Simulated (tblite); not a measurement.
C$_{7}$H$_{10}$GeS: geometry relaxation (part 1 of 2)

The run: geometry relaxation of C$_{7}$H$_{10}$GeS. Method and program: GFN2-xTB geometry optimisation, gas phase (tblite 0.8.0).

It belongs to a series of runs on one base structure; here: H on C replaced by propynyl.

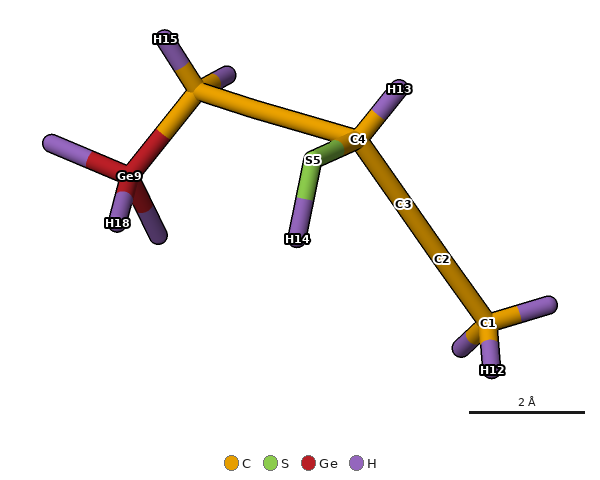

The input geometry (stick view, seen at a tilt; atoms are numbered from 1 in the order of the input). Sticks mark near contacts. Bond lengths as drawn: C–C 1.23 to 1.47 Å, C–Ge 1.92 Å, C–H 1.10 to 1.14 Å, C–S 1.80 Å, Ge–H 1.56 Å and H–S 1.40 Å.

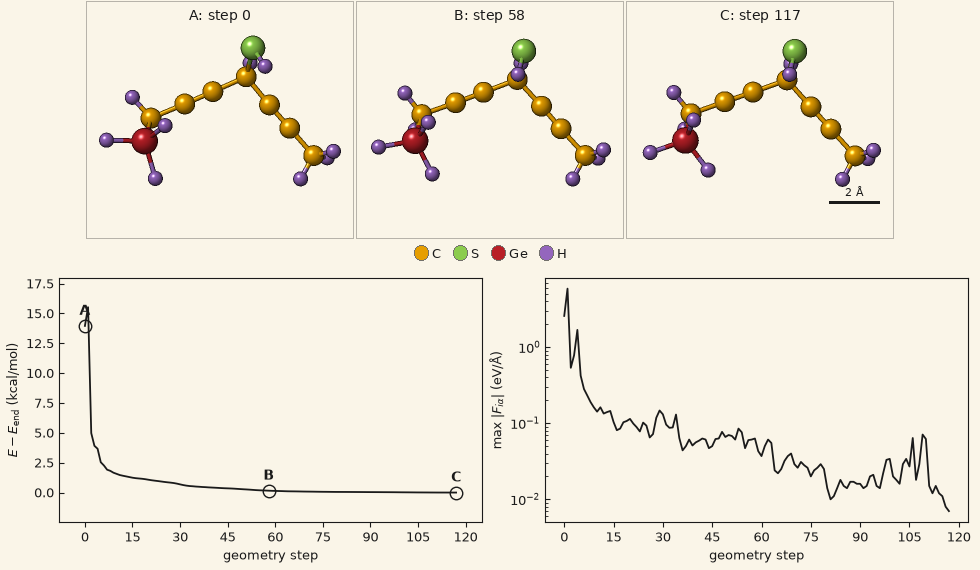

Frames of the relaxation (ball-and-stick view, seen at a tilt) above the curves, on which the letters mark them (steps are counted from 0).

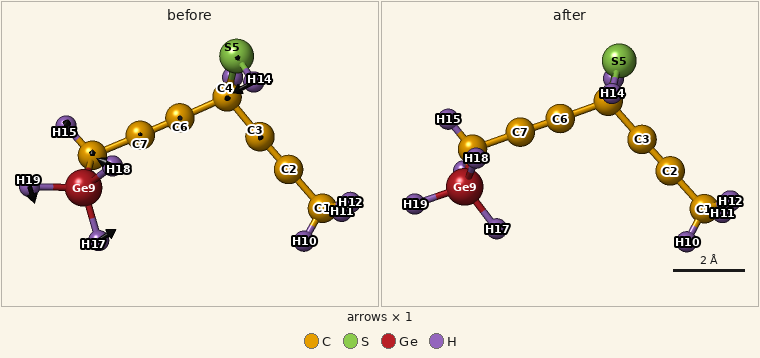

Before (left) and after (right) the relaxation, at one scale (ball-and-stick view, seen at a tilt). The black arrows give the displacements, at true length. After 117 geometry steps the energy has fallen by 14.0 kcal/mol. The largest force component goes from 2.6 to 0.007 eV/Å. The largest move after the best rigid fit is that of H14, 0.71 Å. Largest moves by element: H 0.71 Å, C 0.18 Å, S 0.15 Å, Ge 0.07 Å. Among the contacts that change: S5–H14 1.401 → 1.332 Å, C4–S5 1.804 → 1.872 Å, Ge9–H19 1.560 → 1.497 Å, C8–Ge9 1.921 → 1.983 Å. Among the angles that change: C4–S5–H14 107.5° → 95.3°, C3–C4–C6 105.5° → 111.7°, S5–C4–H13 108.6° → 103.5°. (Atoms are counted from 1 in the order of the input.)

The input that produced these results follows, with the program's output.

### The input
```
{"job": {"kind": "relax", "xc": "GFN2-xTB", "basis": "xTB"}, "charge": 0, "multiplicity": 1}
C     -3.652600    -1.370000    -0.696100
C     -2.694800    -0.538800     0.024900
C     -1.886400     0.154000     0.647300
C     -0.955700     1.012200     1.379600
S     -1.073600     2.743700     0.888700
C      0.374200     0.463100     1.113400
C      1.494900     0.011900     0.886800
C      2.841100    -0.521100     0.647700
Ge     3.260500    -0.368500    -1.220900
H     -3.112500    -2.037600    -1.377600
H     -4.295400    -1.951300     0.011900
H     -4.356000    -0.741900    -1.312700
H     -1.211600     0.930000     2.490900
H     -1.445800     2.775300    -0.461600
H      3.578200     0.065200     1.252700
H      2.918900    -1.583900     1.007700
H      2.817700    -1.610300    -2.047300
H      2.575900     0.854400    -1.909800
H      4.813300    -0.262000    -1.332900
```

The first line tells a small driver script what to run in tblite; the rest is the geometry in Å.

Command:
```bash
OMP_NUM_THREADS=1 python <driver script> task.json out
```

### What the program printed
```
step      E/eV     max force
  0    -682.84494    3.226
  1    -682.77686    8.401
  2    -683.23429    0.675
  3    -683.28041    0.917
  4    -683.29112    2.107
  5    -683.33998    0.454
  6    -683.35195    0.310
  7    -683.36715    0.275
  8    -683.37133    0.227
  9    -683.37807    0.195
 10    -683.38230    0.190
 11    -683.38658    0.179
 12    -683.38915    0.142
 13    -683.39150    0.149
 14    -683.39389    0.153
 15    -683.39623    0.128
 16    -683.39792    0.106
 17    -683.39903    0.085
 18    -683.40009    0.105
 19    -683.40160    0.117
 20    -683.40354    0.157
 21    -683.40542    0.131
 22    -683.40694    0.092
 23    -683.40838    0.080
 24    -683.40994    0.109
 25    -683.41153    0.122
 26    -683.41290    0.077
 27    -683.41413    0.077
 28    -683.41561    0.128
 29    -683.41776    0.162
 30    -683.42045    0.148
 31    -683.42300    0.131
 32    -683.42502    0.089
 33    -683.42651    0.101
 34    -683.42731    0.154
 35    -683.42839    0.085
 36    -683.42910    0.054
 37    -683.42998    0.064
 38    -683.43057    0.082
 39    -683.43139    0.067
 40    -683.43199    0.058
 41    -683.43258    0.064
 42    -683.43323    0.072
 43    -683.43394    0.081
 44    -683.43450    0.056
 45    -683.43492    0.052
 46    -683.43537    0.065
 47    -683.43598    0.074
 48    -683.43676    0.093
 49    -683.43756    0.075
 50    -683.43827    0.070
 51    -683.43892    0.068
 52    -683.43967    0.068
 53    -683.44054    0.090
 54    -683.44135    0.082
 55    -683.44196    0.059
 56    -683.44244    0.067
 57    -683.44289    0.068
 58    -683.44339    0.064
 59    -683.44387    0.050
 60    -683.44424    0.048
 61    -683.44454    0.063
 62    -683.44485    0.064
 63    -683.44526    0.056
 64    -683.44560    0.034
 65    -683.44576    0.026
 66    -683.44589    0.031
 67    -683.44606    0.037
 68    -683.44629    0.041
 69    -683.44651    0.044
 70    -683.44666    0.034
 71    -683.44678    0.030
 72    -683.44693    0.033
 73    -683.44712    0.038
 74    -683.44730    0.033
 75    -683.44742    0.030
 76    -683.44751    0.028
 77    -683.44763    0.031
 78    -683.44778    0.037
 79    -683.44789    0.027
 80    -683.44794    0.015
 81    -683.44796    0.012
 82    -683.44800    0.015
 83    -683.44805    0.020
 84    -683.44812    0.020
 85    -683.44818    0.016
 86    -683.44824    0.017
 87    -683.44830    0.020
 88    -683.44839    0.026
 89    -683.44848    0.021
 90    -683.44854    0.019
 91    -683.44858    0.018
 92    -683.44863    0.017
 93    -683.44869    0.022
 94    -683.44877    0.022
 95    -683.44883    0.017
 96    -683.44888    0.018
 97    -683.44895    0.023
 98    -683.44904    0.036
 99    -683.44917    0.037
100    -683.44928    0.024
101    -683.44935    0.021
102    -683.44942    0.022
103    -683.44952    0.031
104    -683.44964    0.037
105    -683.44973    0.031
106    -683.44976    0.071
107    -683.44983    0.024
108    -683.44988    0.035
109    -683.44997    0.074
110    -683.45002    0.098
111    -683.45009    0.018
112    -683.45011    0.014
113    -683.45012    0.018
114    -683.45014    0.015
115    -683.45016    0.014
116    -683.45018    0.010
117    -683.45019    0.008
```

### Trajectory as extended XYZ (Å, eV, eV/Å), 25 of the 118 frames kept, from step=0 to step=117
```
19
Properties=species:S:1:pos:R:3:forces:R:3 step=0 energy=-682.84494
C    -3.6526   -1.3700   -0.6961   -0.6230   0.3420  -0.0200
C    -2.6948   -0.5388    0.0249    1.7190   1.6710   1.4470
C    -1.8864    0.1540    0.6473   -2.3440  -1.6380  -1.4940
C    -0.9557    1.0122    1.3796   -0.1340  -1.9170   0.1420
S    -1.0736    2.7437    0.8887   -0.3470   1.4290  -0.6610
C     0.3742    0.4631    1.1134    2.5730  -0.8770  -0.2340
C     1.4949    0.0119    0.8868   -2.0120   0.7020   0.7040
C     2.8411   -0.5211    0.6477   -0.5160  -0.0490   1.5320
Ge    3.2605   -0.3685   -1.2209    0.5200   0.0570  -1.6990
H    -3.1125   -2.0376   -1.3776   -0.1940   0.0390   0.2430
H    -4.2954   -1.9513    0.0119    0.6840   0.3620  -0.4940
H    -4.3560   -0.7419   -1.3127    0.7450  -0.4040   0.5680
H    -1.2116    0.9300    2.4909    0.3790   0.4360  -1.1360
H    -1.4458    2.7753   -0.4616    0.3490  -0.6060   1.0760
H     3.5782    0.0652    1.2527   -0.5310  -0.3010  -0.3590
H     2.9189   -1.5839    1.0077   -0.2000   0.8230  -0.2950
H     2.8177   -1.6103   -2.0473    0.1930   0.5280   0.3850
H     2.5759    0.8544   -1.9098    0.4390  -0.5860   0.4160
H     4.8133   -0.2620   -1.3329   -0.6960  -0.0120  -0.1210
19
Properties=species:S:1:pos:R:3:forces:R:3 step=5 energy=-683.33998
C    -3.6491   -1.3532   -0.6919   -0.1860  -0.0010  -0.0470
C    -2.7082   -0.5307    0.0260   -0.0650  -0.0120  -0.0720
C    -1.9264    0.1406    0.6376    0.1850   0.1500   0.0770
C    -0.9510    0.9338    1.3457   -0.1630   0.4220  -0.0400
S    -1.0890    2.7907    0.8836    0.0180  -0.2740   0.2620
C     0.3919    0.4567    1.1279    0.2550  -0.2120  -0.1470
C     1.4878    0.0035    0.9209   -0.2660   0.0880   0.1070
C     2.8108   -0.5059    0.6671    0.1400  -0.0300  -0.0610
Ge    3.2792   -0.3688   -1.2696   -0.0880  -0.0480   0.2830
H    -3.1259   -2.0313   -1.3559    0.1520  -0.1270  -0.0980
H    -4.2561   -1.9351   -0.0042   -0.0030  -0.0710   0.1550
H    -4.3223   -0.7433   -1.2897   -0.0030   0.1600  -0.0430
H    -1.1853    0.9583    2.4194    0.0410   0.0590  -0.1010
H    -1.4240    2.7200   -0.4035    0.0640  -0.2970   0.0060
H     3.5496    0.0607    1.2442   -0.0920   0.0760  -0.0230
H     2.8963   -1.5483    0.9977   -0.1310   0.0890  -0.0680
H     2.8323   -1.5769   -2.0264    0.0200  -0.0200  -0.0200
H     2.6118    0.8151   -1.8847    0.1020   0.0270  -0.0150
H     4.7677   -0.2615   -1.3517    0.0200   0.0200  -0.1550
19
Properties=species:S:1:pos:R:3:forces:R:3 step=10 energy=-683.38230
C    -3.6539   -1.3533   -0.6953    0.0100   0.0340   0.0150
C    -2.7121   -0.5217    0.0195    0.1420   0.0980   0.0790
C    -1.9271    0.1540    0.6276   -0.1340  -0.0490  -0.0890
C    -0.9533    0.9562    1.3320   -0.0780  -0.0590   0.1080
S    -1.0953    2.7720    0.9091    0.0030   0.0830   0.0240
C     0.3808    0.4468    1.1075   -0.1190   0.0830  -0.0270
C     1.4810    0.0038    0.9324    0.0670   0.0000  -0.0570
C     2.8041   -0.4982    0.6749    0.0480  -0.0100  -0.1040
Ge    3.2760   -0.3749   -1.2511    0.0040   0.0240   0.0150
H    -3.1172   -2.0361   -1.3554   -0.0300   0.0360   0.0060
H    -4.2464   -1.9373    0.0112    0.0060   0.0530  -0.0500
H    -4.3161   -0.7221   -1.2905    0.0010  -0.0810   0.0230
H    -1.1752    0.9724    2.4041   -0.0070  -0.0790   0.0920
H    -1.3980    2.6425   -0.3764    0.0470  -0.1160  -0.1110
H     3.5337    0.0798    1.2455    0.0020   0.0140   0.0700
H     2.8711   -1.5407    0.9897    0.0130  -0.0390   0.0730
H     2.8378   -1.5751   -2.0230   -0.0260  -0.0410   0.0020
H     2.6404    0.8149   -1.8815    0.0100   0.0590  -0.0230
H     4.7598   -0.2586   -1.3878    0.0410  -0.0120  -0.0450
19
Properties=species:S:1:pos:R:3:forces:R:3 step=15 energy=-683.39623
C    -3.6487   -1.3455   -0.6949   -0.0040  -0.0120  -0.0220
C    -2.7053   -0.5144    0.0156   -0.0550  -0.0050  -0.0280
C    -1.9391    0.1729    0.6300    0.0210   0.0010   0.1040
C    -0.9643    0.9573    1.3518    0.0870  -0.0080  -0.0180
S    -1.1040    2.7740    0.9090   -0.0380  -0.0860  -0.0700
C     0.3708    0.4549    1.0918    0.0300  -0.0090   0.0700
C     1.4746    0.0135    0.9184   -0.0330   0.0140  -0.0450
C     2.8040   -0.4945    0.6695   -0.0840   0.0420   0.0870
Ge    3.2809   -0.3715   -1.2540    0.0260  -0.0030  -0.0380
H    -3.1186   -2.0295   -1.3558    0.0270  -0.0120  -0.0160
H    -4.2425   -1.9248    0.0100   -0.0040  -0.0180   0.0460
H    -4.3191   -0.7290   -1.2898   -0.0270   0.0560  -0.0400
H    -1.1751    0.9497    2.4280    0.0120  -0.0150  -0.0200
H    -1.3642    2.5753   -0.3835    0.0670   0.0040   0.0250
H     3.5204    0.0847    1.2601   -0.0110   0.0000  -0.0310
H     2.8647   -1.5350    1.0042   -0.0050   0.0470  -0.0340
H     2.8322   -1.5802   -2.0160   -0.0200   0.0370   0.0230
H     2.6575    0.8296   -1.8849    0.0070  -0.0110   0.0060
H     4.7659   -0.2631   -1.4170    0.0040  -0.0240   0.0010
19
Properties=species:S:1:pos:R:3:forces:R:3 step=20 energy=-683.40354
C    -3.6510   -1.3387   -0.6994   -0.0150   0.0200   0.0090
C    -2.7110   -0.5023    0.0119   -0.0050  -0.0120   0.0140
C    -1.9498    0.1645    0.6558    0.0130  -0.0910  -0.0350
C    -0.9649    0.9495    1.3632   -0.1040   0.0020   0.0350
S    -1.1209    2.7532    0.8986   -0.0170   0.0220   0.0340
C     0.3683    0.4583    1.1083    0.0190  -0.0500  -0.0310
C     1.4658    0.0226    0.8966    0.0210   0.0050   0.0510
C     2.7951   -0.4806    0.6710    0.1140  -0.0180  -0.1070
Ge    3.2893   -0.3674   -1.2548   -0.0100   0.0100   0.0190
H    -3.1143   -2.0238   -1.3573   -0.0230   0.0380   0.0210
H    -4.2368   -1.9182    0.0161   -0.0010   0.0220  -0.0590
H    -4.3234   -0.7218   -1.2976    0.0230  -0.0390   0.0290
H    -1.1683    0.9354    2.4385   -0.0220   0.0640   0.0630
H    -1.3166    2.5309   -0.3970    0.0470   0.0000  -0.0600
H     3.5099    0.0965    1.2627   -0.0120   0.0400   0.0060
H     2.8555   -1.5206    1.0025   -0.0120   0.0010  -0.0060
H     2.8182   -1.5722   -2.0056   -0.0210   0.0110  -0.0030
H     2.6712    0.8359   -1.8865    0.0130  -0.0020  -0.0040
H     4.7739   -0.2769   -1.4343   -0.0070  -0.0220   0.0250
19
Properties=species:S:1:pos:R:3:forces:R:3 step=24 energy=-683.40994
C    -3.6559   -1.3308   -0.7022    0.0110  -0.0190  -0.0060
C    -2.7210   -0.4962    0.0119    0.0150  -0.0300   0.0440
C    -1.9492    0.1338    0.6783    0.0330   0.0480   0.0380
C    -0.9753    0.9353    1.3811    0.1020  -0.0090   0.0000
S    -1.1427    2.7336    0.8885   -0.0210  -0.0280  -0.0330
C     0.3651    0.4504    1.1218   -0.0360  -0.0060  -0.0140
C     1.4653    0.0317    0.8864    0.0190  -0.0010   0.0490
C     2.8012   -0.4678    0.6605   -0.0890   0.0350   0.0530
Ge    3.2958   -0.3620   -1.2563   -0.0070  -0.0040  -0.0560
H    -3.1138   -2.0115   -1.3562    0.0090  -0.0280  -0.0420
H    -4.2375   -1.9122    0.0106   -0.0720  -0.0290  -0.0070
H    -4.3260   -0.7191   -1.3024   -0.0440   0.0260  -0.0150
H    -1.1692    0.9423    2.4602   -0.0360   0.0320  -0.0320
H    -1.2605    2.5037   -0.4200    0.0530  -0.0060   0.0480
H     3.5028    0.1178    1.2616    0.0040  -0.0310  -0.0240
H     2.8484   -1.5086    0.9944    0.0560   0.0380   0.0040
H     2.7981   -1.5611   -1.9980   -0.0080   0.0000  -0.0110
H     2.6835    0.8418   -1.8899    0.0280   0.0260  -0.0130
H     4.7811   -0.2966   -1.4377   -0.0180  -0.0130   0.0170
19
Properties=species:S:1:pos:R:3:forces:R:3 step=29 energy=-683.41776
C    -3.6621   -1.3249   -0.7057   -0.0320  -0.0160   0.0100
C    -2.7278   -0.5035    0.0315   -0.0630  -0.0860  -0.0310
C    -1.9505    0.1058    0.7117   -0.0600  -0.0050  -0.0300
C    -0.9776    0.9194    1.4015   -0.1470   0.0640  -0.0260
S    -1.1769    2.7020    0.8708    0.0340   0.0450   0.0000
C     0.3554    0.4392    1.1366    0.0500   0.0320   0.0420
C     1.4624    0.0455    0.8954   -0.0100  -0.0190   0.0120
C     2.7936   -0.4426    0.6557    0.1220  -0.0420  -0.0430
Ge    3.2948   -0.3548   -1.2664   -0.0350   0.0100   0.0310
H    -3.1153   -2.0005   -1.3658   -0.0390   0.0260   0.0290
H    -4.2609   -1.9120   -0.0078    0.0170  -0.0100  -0.0400
H    -4.3336   -0.7085   -1.3061    0.0850   0.0160   0.0470
H    -1.1794    0.9622    2.4764    0.0110  -0.0410   0.0330
H    -1.1577    2.4515   -0.4357    0.0340  -0.0050  -0.0210
H     3.4985    0.1409    1.2522    0.0390   0.0350  -0.0120
H     2.8601   -1.4819    0.9875    0.0130  -0.0230   0.0230
H     2.7669   -1.5492   -1.9959   -0.0030   0.0220  -0.0180
H     2.7166    0.8648   -1.9037    0.0290   0.0090  -0.0230
H     4.7837   -0.3292   -1.4396   -0.0430  -0.0130   0.0180
19
Properties=species:S:1:pos:R:3:forces:R:3 step=34 energy=-683.42731
C    -3.6787   -1.3307   -0.7064    0.0140   0.0040   0.0110
C    -2.7450   -0.5416    0.0622    0.0740   0.0630   0.0720
C    -1.9714    0.0785    0.7388    0.0110   0.0060  -0.0450
C    -1.0000    0.9113    1.4152    0.0910  -0.0660   0.0240
S    -1.2021    2.6798    0.8427    0.0680  -0.0480  -0.1300
C     0.3502    0.4409    1.1679    0.0000  -0.0120  -0.0330
C     1.4601    0.0519    0.9197   -0.0350   0.0090  -0.0050
C     2.8001   -0.4196    0.6525   -0.0860   0.0290   0.0420
Ge    3.2781   -0.3433   -1.2749   -0.0020   0.0010   0.0270
H    -3.1297   -1.9896   -1.3773   -0.0090  -0.0440  -0.0200
H    -4.2999   -1.9288   -0.0424   -0.0190  -0.0370   0.0160
H    -4.3204   -0.6794   -1.2978   -0.0090   0.0330  -0.0050
H    -1.1960    0.9759    2.4919   -0.0260  -0.0470  -0.0350
H    -1.0231    2.4018   -0.4521   -0.0040   0.0520   0.0930
H     3.5140    0.1761    1.2288   -0.0240   0.0270  -0.0240
H     2.8918   -1.4570    0.9882   -0.0140   0.0150   0.0140
H     2.7279   -1.5268   -2.0062   -0.0280   0.0420  -0.0110
H     2.7672    0.8978   -1.9309   -0.0020  -0.0180   0.0100
H     4.7672   -0.3729   -1.4273    0.0020  -0.0100  -0.0020
19
Properties=species:S:1:pos:R:3:forces:R:3 step=39 energy=-683.43139
C    -3.6815   -1.3317   -0.7030   -0.0080  -0.0130  -0.0080
C    -2.7467   -0.5513    0.0753   -0.0150  -0.0510  -0.0410
C    -1.9679    0.0736    0.7396    0.0080  -0.0220  -0.0150
C    -0.9985    0.9018    1.4196   -0.0420   0.0420  -0.0320
S    -1.1922    2.6681    0.8277    0.0400   0.0090   0.0020
C     0.3471    0.4372    1.1728    0.0070  -0.0350   0.0130
C     1.4569    0.0533    0.9238   -0.0020   0.0060  -0.0120
C     2.7944   -0.4095    0.6554    0.0380  -0.0080  -0.0120
Ge    3.2727   -0.3396   -1.2698    0.0140  -0.0040  -0.0470
H    -3.1398   -1.9925   -1.3804    0.0090   0.0180   0.0100
H    -4.3109   -1.9382   -0.0517    0.0060   0.0390   0.0110
H    -4.3130   -0.6651   -1.2913   -0.0080  -0.0210   0.0210
H    -1.2066    0.9654    2.4928    0.0010   0.0040  -0.0040
H    -0.9775    2.3929   -0.4587    0.0050   0.0010   0.0330
H     3.5094    0.1976    1.2170   -0.0160   0.0190   0.0240
H     2.8946   -1.4442    0.9951    0.0060   0.0060   0.0320
H     2.7062   -1.5065   -2.0123   -0.0330   0.0050  -0.0050
H     2.7822    0.9033   -1.9356   -0.0080   0.0160   0.0220
H     4.7612   -0.3900   -1.4237   -0.0010  -0.0110   0.0070
19
Properties=species:S:1:pos:R:3:forces:R:3 step=44 energy=-683.43450
C    -3.6866   -1.3370   -0.7024   -0.0080  -0.0030  -0.0010
C    -2.7452   -0.5717    0.0793    0.0110   0.0360  -0.0160
C    -1.9654    0.0633    0.7321   -0.0260   0.0280  -0.0060
C    -1.0036    0.8969    1.4154    0.0260  -0.0460   0.0180
S    -1.1684    2.6621    0.8200    0.0010  -0.0020   0.0140
C     0.3415    0.4227    1.1812    0.0170   0.0060  -0.0050
C     1.4544    0.0562    0.9209    0.0060  -0.0160  -0.0220
C     2.7957   -0.3986    0.6552    0.0030   0.0100   0.0000
Ge    3.2696   -0.3375   -1.2751   -0.0200  -0.0010   0.0470
H    -3.1465   -1.9932   -1.3841   -0.0270  -0.0240  -0.0140
H    -4.3231   -1.9365   -0.0536    0.0010  -0.0220   0.0160
H    -4.3125   -0.6573   -1.2800   -0.0140  -0.0140  -0.0230
H    -1.2182    0.9578    2.4874   -0.0120   0.0290  -0.0020
H    -0.9254    2.3786   -0.4580    0.0070   0.0090  -0.0010
H     3.4986    0.2261    1.2137    0.0130  -0.0040  -0.0090
H     2.9018   -1.4266    1.0144    0.0310   0.0150  -0.0090
H     2.6699   -1.4856   -2.0215   -0.0090   0.0000   0.0050
H     2.7958    0.9178   -1.9311    0.0090   0.0140   0.0260
H     4.7577   -0.4130   -1.4213   -0.0070  -0.0160  -0.0190
```

A run of the GFN2-xTB geometry optimisation behind this (19 atoms in its input) took 1.1 s on one thread of Arm Neoverse V1, with a peak memory of 0.18 GiB. The host was shared with other jobs.
